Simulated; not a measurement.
# Calculations on CH7B2N

### Relaxation

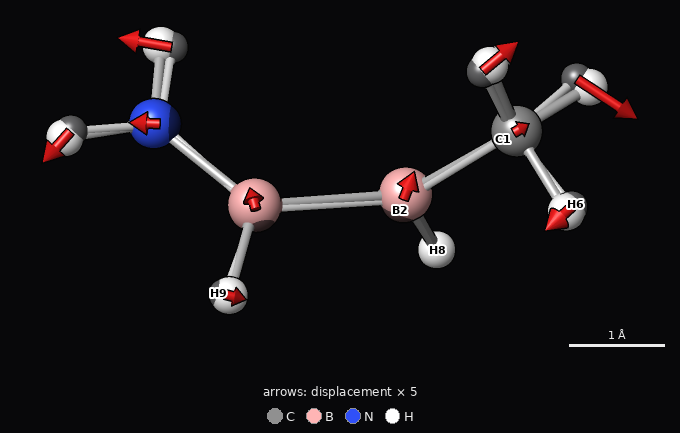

This is a relaxation of CH7B2N. The starting structure is drawn faded, the final one solid; red arrows show the displacements, 5 times their true length. The two geometries are superimposed by the best rigid fit.

A ball-and-stick model, seen face on.

The run was meant to prepare an end point of a later path (torsion) calculation, from a guessed geometry; whether the relaxed structure still is that end point isn't judged here.

The calculation used an electronic-structure code, RKS r2SCAN-D4/def2-SVP. (no spin polarisation; force threshold 0.015 eV/Å; at most 40 steps)

Describe the change and its energy.

Answer. The largest move after the best rigid fit is that of an H atom, 0.16 Å. By element the largest moves are H 0.16 Å, N 0.07 Å, B 0.07 Å, C 0.04 Å. Near-neighbour distances that change, for instance: B–H 1.181 → 1.221 Å, B–B 1.657 → 1.684 Å, C–H 1.091 → 1.111 Å, B–C 1.582 → 1.569 Å. Among the angles between lasting bonds that change: B–B–H 120.4° → 116.3°, B–C–H 107.8° → 104.3°, B–B–H 122.1° → 118.8°. The energy falls by 7.12 kJ/mol in 8 accepted moves (9 points after the start). The largest force component goes from 0.9 to 0.01 eV/Å. The line search rejected the trial step at point 3 of the run, counted from 0. The run took 23 s on 2 threads of Arm Neoverse V1, with other jobs on the host, peak memory 0.14 GiB.

### Relaxation

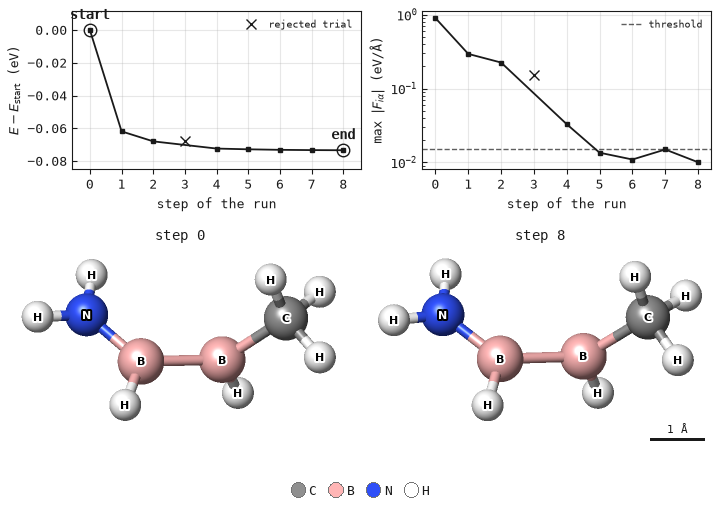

First and last geometry of a relaxation of CH7B2N, with the history of the run. The picture is a ball-and-stick view, seen face on.

The run was meant to prepare an end point of a later path (torsion) calculation, from a guessed geometry; whether the relaxed structure still is that end point isn't judged here.

All numbers below come from RKS r2SCAN-D4/def2-SVP. (no spin polarisation; force threshold 0.015 eV/Å; at most 40 steps)

Did the run converge, and what did it change?

It converged. An H atom moves most after the best rigid fit: 0.14 Å. Largest moves by element: H 0.14 Å, N 0.07 Å, B 0.07 Å, C 0.04 Å. Among the contacts that change: B–H 1.181 → 1.221 Å, B–B 1.657 → 1.684 Å, C–H 1.091 → 1.111 Å, B–C 1.582 → 1.569 Å. Among the angles between lasting bonds that change: B–B–H 120.4° → 116.4°, B–B–H 122.1° → 118.8°, B–C–H 107.8° → 104.6°. After 7 accepted moves (8 points after the start) the energy has fallen by 0.073 eV. Largest force component: 0.9 eV/Å at the start, 0.01 eV/Å at the end. The line search rejected the trial step at point 3 of the run, counted from 0.

### Path

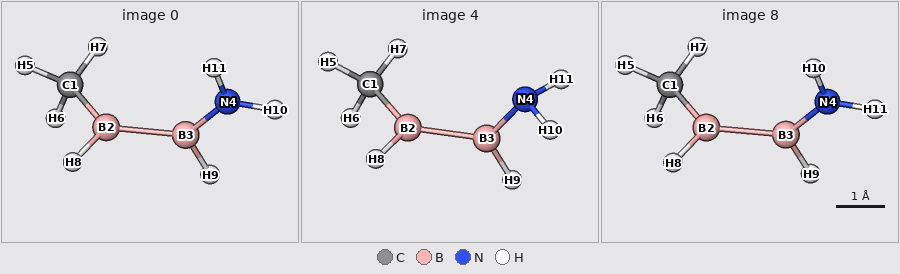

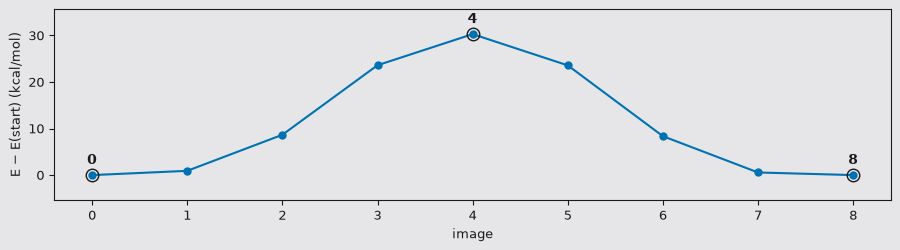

A search for the minimum-energy path of CH7B2N by the nudged elastic band. Images are numbered from 0 (start) to 8 (end). A ball-and-stick model, seen from a free direction.

The calculation used RKS r2SCAN-D4/def2-SVP.

Input file:
```yaml
crystal:
  periodic: [false, false, false]
  atoms:
    - { symbol: C, position_ang: [-0.532818, 1.634465, 0.536049] }
    - { symbol: B, position_ang: [-0.782413, 0.231183, -0.119911] }
    - { symbol: B, position_ang: [0.418656, -0.807726, -0.681564] }
    - { symbol: "N", position_ang: [1.019927, -1.874602, -0.007362] }
    - { symbol: H, position_ang: [-1.288573, 1.905662, 1.292388] }
    - { symbol: H, position_ang: [-0.696264, 2.357288, -0.291575] }
    - { symbol: H, position_ang: [0.477124, 1.822751, 0.931262] }
    - { symbol: H, position_ang: [-1.950293, -0.041619, -0.350684] }
    - { symbol: H, position_ang: [0.814805, -0.612749, -1.822413] }
    - { symbol: H, position_ang: [1.732927, -2.461769, -0.425069] }
    - { symbol: H, position_ang: [0.786913, -2.152874, 0.938889] }
basis:
  gaussian: { orbitals: def2-SVP }
hamiltonian:
  xc: r2scan
  dispersion: d4
neb:
  order_check: false
  images: 7
  f_tol: 0.03
  max_iterations: 60
  initial_path: idpp
  final_atoms:
    - { symbol: C, position_ang: [-0.53220575, 1.63663568, 0.53237225] }
    - { symbol: B, position_ang: [-0.77829252, 0.23325737, -0.12442631] }
    - { symbol: B, position_ang: [0.42371696, -0.80720916, -0.68103355] }
    - { symbol: "N", position_ang: [1.01631999, -1.8780734, -0.00569151] }
    - { symbol: H, position_ang: [-1.27922374, 1.89161949, 1.30322859] }
    - { symbol: H, position_ang: [-0.71940236, 2.36560176, -0.28439369] }
    - { symbol: H, position_ang: [0.48081688, 1.83365908, 0.91476495] }
    - { symbol: H, position_ang: [-1.94559794, -0.04076678, -0.35524489] }
    - { symbol: H, position_ang: [0.82788916, -0.61091363, -1.81847669] }
    - { symbol: H, position_ang: [0.77536874, -2.15730343, 0.93807113] }
    - { symbol: H, position_ang: [1.73060159, -2.46649697, -0.41916028] }
```

Command:
```bash
dft run input.yaml --threads 2 --pin off --max-ram 3072MiB --backend cpu --events-out ev --progress --plain --runs-dir out
```

Describe the mechanism and the energy profile.

The motion is a rotation about the B3–N4 bond by about 180°. No bond forms or breaks between the ends. Among the angles between lasting bonds that change up to the highest image: B3–N4–H11 124.1° → 107.3°, B3–N4–H10 123.1° → 107.4°. The two ends have the same energy, and the highest point, image 4, lies 30.3 kcal/mol above the start. The band converged in 11 iterations. The largest component of the band force went from 2.5 to 0.022 eV/Å. The climbing image converged on the top of the path. Its vibrational analysis gives one imaginary mode (648i cm⁻¹), as a transition state must have.
